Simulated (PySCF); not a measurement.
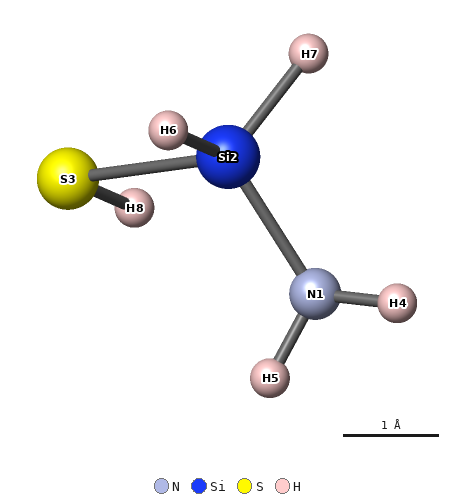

**Figure 1.** The input geometry (ball-and-stick view, seen at a tilt; atoms are numbered from 1 in the order of the input). Bond lengths as drawn: H–N 1.01 Å, H–S 1.32 Å, H–Si 1.46 Å, N–Si 1.72 Å and S–Si 2.15 Å.

## Spin–spin coupling calculation, with input and output: SiNH₅S

The run: spin–spin coupling calculation of SiNH₅S, SMILES N[SiH2]S. Method and program: PBE0/pcSseg-0 indirect spin-spin coupling, non-relativistic, gas phase (PySCF 2.14.0).

The geometry comes from this level: GFN2-xTB. It belongs to a series of runs on one base structure; here: PBE0/pcSseg-0; grid level 1; guess atom. Figures and captions count atoms from 1; the log counts them from 0 in places.

Input file:
```
{"job": {"kind": "j", "xc": "PBE0", "basis": "pcSseg-0", "grid": 1, "scf": {"guess": "atom"}}, "charge": 0, "multiplicity": 1}
N     -0.896707    -0.731254     0.334529
Si     0.117864     0.650947     0.235059
S      1.393016     0.302140    -1.461740
H     -1.562509    -0.799315     1.086305
H     -1.281546    -1.127067    -0.509392
H     -0.482115     1.942693    -0.076178
H      0.914384     0.668528     1.453205
H      1.806672    -0.897259    -1.086353
```

The first line tells a small driver script what to run in PySCF; the rest is the geometry in Å.

Run as:
```bash
OMP_NUM_THREADS=1 python <driver script> task.json out
```

What the program printed:
```
final grid: 30208 points
cycle   1  E = -744.0484970593  dE =  6.464e-01  |g| = 8.341e-01  |ddm| = 2.705e+00
cycle   2  E = -743.9098993544  dE =  1.386e-01  |g| = 1.094e+00  |ddm| = 2.271e+00
cycle   3  E = -744.1888829845  dE = -2.790e-01  |g| = 9.760e-02  |ddm| = 1.659e+00
cycle   4  E = -744.1913131327  dE = -2.430e-03  |g| = 3.752e-02  |ddm| = 2.165e-01
cycle   5  E = -744.1917301776  dE = -4.170e-04  |g| = 3.419e-03  |ddm| = 6.762e-02
cycle   6  E = -744.1917350796  dE = -4.902e-06  |g| = 7.245e-04  |ddm| = 9.660e-03
cycle   7  E = -744.1917353104  dE = -2.308e-07  |g| = 1.255e-04  |ddm| = 1.857e-03
cycle   8  E = -744.1917353170  dE = -6.568e-09  |g| = 2.942e-05  |ddm| = 3.243e-04
cycle   9  E = -744.1917353173  dE = -3.433e-10  |g| = 4.279e-06  |ddm| = 7.729e-05
converged SCF energy = -744.1917353173

Indirect spin-spin couplings (Hz)
  i      j    bonds     total        FC       PSO       DSO        SD
  0 N    1 Si   1     19.163    21.933    -2.973     0.034     0.169
  0 N    2 S    2     -0.567    -0.753     0.205     0.003    -0.023
  0 N    3 H    1    -75.639   -72.247    -3.005    -0.395     0.007
  0 N    4 H    1    -77.351   -74.110    -2.861    -0.403     0.024
  0 N    5 H    2     -1.596    -1.704    -0.065     0.176    -0.003
  0 N    6 H    2    -11.695   -11.819     0.014     0.095     0.015
  0 N    7 H    3     -0.585    -0.511    -0.023    -0.049    -0.002
  1 Si   2 S    1     48.985    47.384     3.584    -0.014    -1.969
  1 Si   3 H    2     -1.592    -2.399     0.590     0.349    -0.132
  1 Si   4 H    2      2.778     1.797     0.680     0.338    -0.037
  1 Si   5 H    1   -301.034  -301.764     0.862    -0.365     0.233
  1 Si   6 H    1   -304.325  -304.978     0.735    -0.366     0.284
  1 Si   7 H    2      8.834     8.370     0.363     0.055     0.046
  2 S    3 H    3      0.373     0.554    -0.054    -0.149     0.022
  2 S    4 H    3     -0.155    -0.019    -0.092    -0.001    -0.044
  2 S    5 H    2     14.919    15.131    -0.108    -0.041    -0.064
  2 S    6 H    2      1.290     1.456    -0.033    -0.067    -0.067
  2 S    7 H    1     20.984    16.195     4.801     0.133    -0.144
  3 H    4 H    2     -9.172    -8.051     2.578    -4.300     0.601
  3 H    5 H    3     -2.113    -1.107     0.314    -1.343     0.023
  3 H    6 H    3     -0.664    -0.117     0.174    -0.760     0.039
  3 H    7 H    4     -1.088    -0.148     0.456    -1.368    -0.028
  4 H    5 H    3     -2.570    -1.473     0.331    -1.442     0.014
  4 H    6 H    3      5.162     7.428     0.697    -2.938    -0.025
  4 H    7 H    4      0.294    -0.067    -0.066     0.426     0.001
  5 H    6 H    2     11.544    13.292     0.249    -2.087     0.090
  5 H    7 H    3      5.225     7.459     0.323    -2.574     0.017
  6 H    7 H    3      1.121     1.178    -0.009    -0.057     0.008
```

Key numbers:

```csv
quantity,value
outcome,converged
total energy,−744.191735 hartree
HOMO,−7.36 eV
LUMO,0.60 eV
dipole moment,3.00 D
hardware,"1 CPU thread, shared host"
wall time,3.6 s
peak memory,0.28 GiB
```

Notes:

Settings chosen away from the usual ones: PBE0/pcSseg-0; grid level 1; guess atom.

Hardware used: one thread of Arm Neoverse V1. The machine was shared with other jobs.
